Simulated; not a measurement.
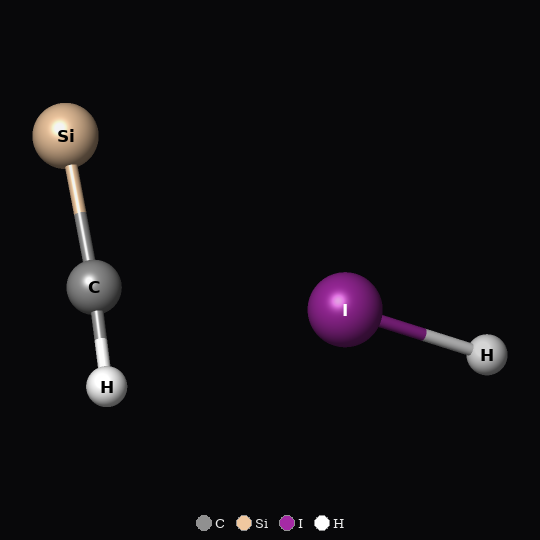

Rendered structure (ball-and-stick style). Every bond is drawn as one stick, whatever its order.

State: charge −1, singlet. Computed geometry: PBE0-D4/def2-TZVPD optimisation. No frequency run is at hand to confirm it as a minimum.

### What is the molecular formula?

CH2ISi(-), 5 atoms: 1 carbon, 2 hydrogen, 1 iodine and 1 silicon. Judged by distances it falls into 2 fragments: CHSi, HI.

### How many atoms are distinct by symmetry?

5: 1 C, 1 Si, 1 I, 1 H, 1 H.

Timing: the PBE0-D4/def2-TZVPD run behind this (5 atoms in its input) needed 34 s of wall time on 2 threads of Arm Neoverse V1. The host was shared with other jobs. The program was a development build.
